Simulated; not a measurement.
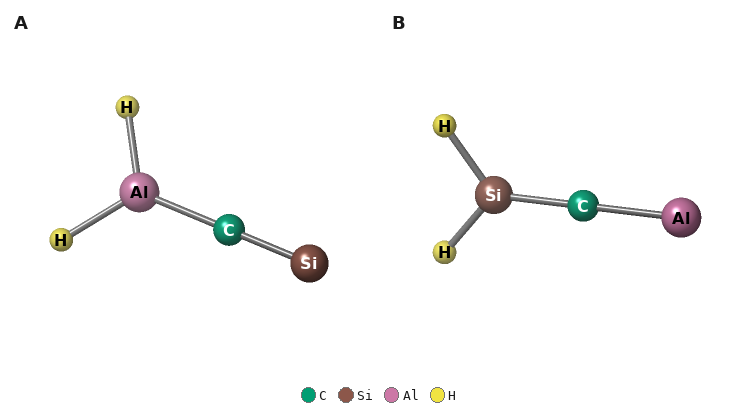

2 stationary structures of one formula. The species has charge −1 and is a spin singlet. Geometries: PBE0-D4/def2-TZVPD. Electronic energies: RHF-CCSD(T) (frozen core)/def2-TZVPPD, without zero-point energy. No frequency run is at hand to confirm each as a minimum.

Which structure is the most stable?

Answer. A is lowest; B lies 0.859 eV above it.

Time and hardware: of two timed runs behind this (CCSD(T)/def2-TZVPPD), the shorter took 14 s of wall time and the longer 15 s, on 2 threads of Arm Neoverse V1. Shared hosts; development build.
